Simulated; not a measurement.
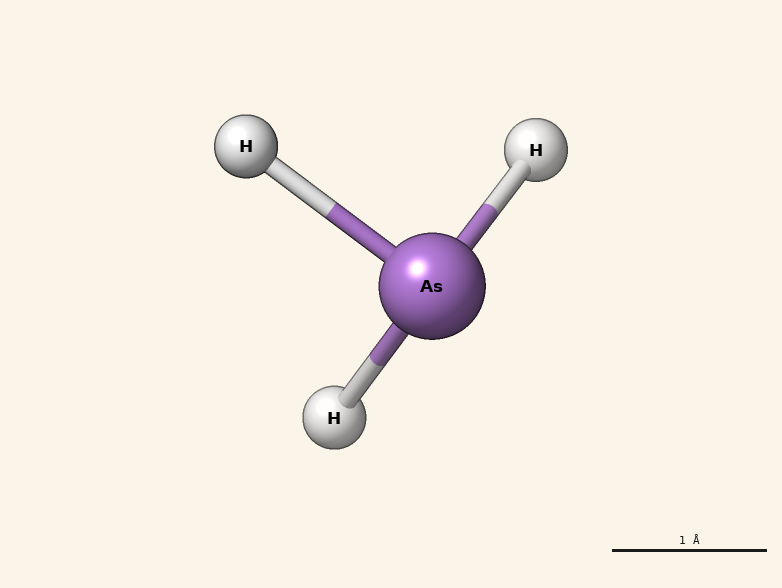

Describe the molecule.

The molecule is AsH3. This geometry has C3v symmetry. Coordination: 1 As trigonal pyramidal.

The parts below concern this one geometry. Atoms keep their numbers from picture to picture. The computed structure is the end point of a PBE0-D4/def2-TZVP optimisation.

### Shape

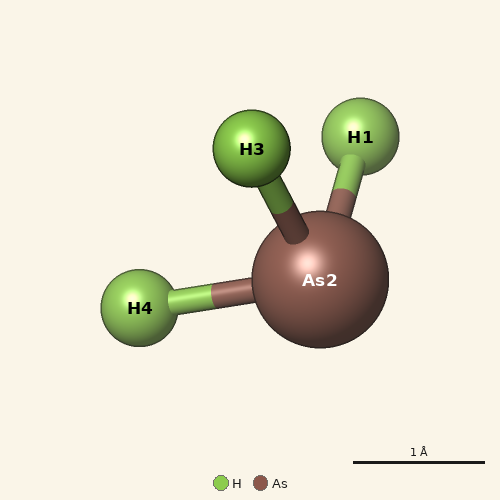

Atoms carry their numbers in the input.

Which atoms are bonded, and how long are the bonds?

```csv
bond,length (Å)
H1–As2,1.522
As2–H3,1.522
As2–H4,1.522
```

### Vibrations

Harmonic vibrations computed with RKS PBE0-D4/def2-TZVP at a stationary point of the same level.

Question: How many vibrational modes are there, and where do they lie?

Answer: 6 modes: 921, 1018, 1018, 2215, 2229, 2229 cm⁻¹.

### Dipole moment

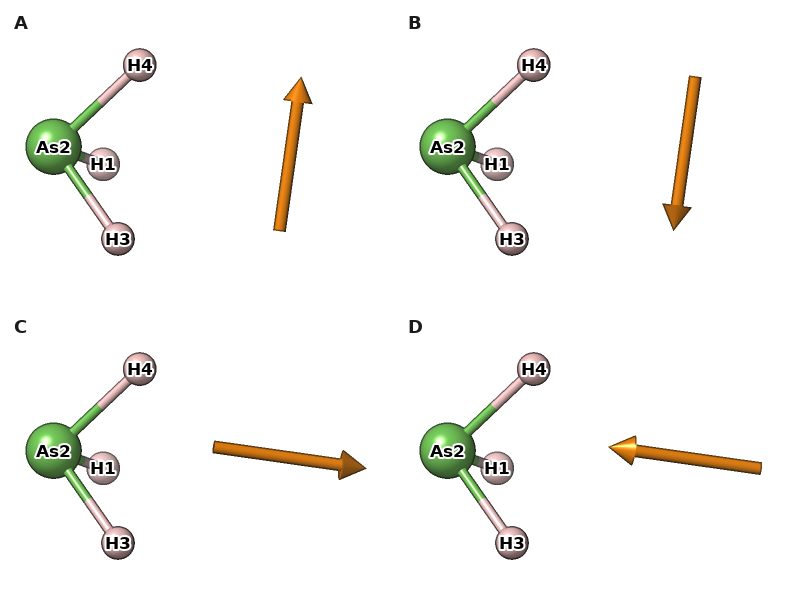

The same molecule four times, each with an arrow. Properties computed with RKS PBE0-D4/def2-TZVP.

Question: Which arrow points along the dipole moment, from the negative to the positive end?

Answer: C. The dipole moment is 0.34 D; it points from the side of As2 to the side of H1, H3, H4 (the outermost atoms at the two ends).

### Thermal motion

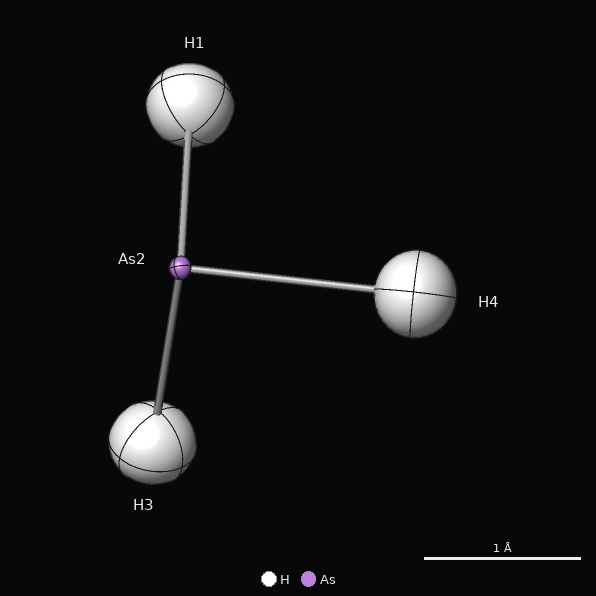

Displacement ellipsoids at the 50 % level, enlarged 2 times, from the internal vibrations of the free molecule (harmonic, no overall translation or rotation; no half-axis is drawn under 0.075 Å). Vibrations computed with RKS PBE0-D4/def2-TZVP. Temperature: 298 K.

Question: Which atom has the largest mean-square displacement?

Answer: H1, H3, H4, with U_eq = 0.0082 Å².

List U_eq and the three principal root-mean-square amplitudes for each kind of atom.

```json
{"atom": "H1, H3, H4", "U_eq (Å²)": "0.0082", "rms amplitudes (Å)": "0.086, 0.092, 0.093"}
{"atom": "As2", "U_eq (Å²)": "< 0.00001", "rms amplitudes (Å)": "0.002, 0.002, 0.003"}
```

Wall time of the runs with 4 atoms in the input: PBE0-D4/def2-TZVP relaxation, 1.3 s; PBE0-D4/def2-TZVP vibrational analysis, 3.9 s. They ran on 8 threads of Arm Neoverse V1. Launch command: `dft run in.yaml --threads 8 --pin off --events-out ev --progress --plain --max-ram 19148MiB`. This isn't a like-for-like benchmark. The hosts were shared, and the program was a development build.
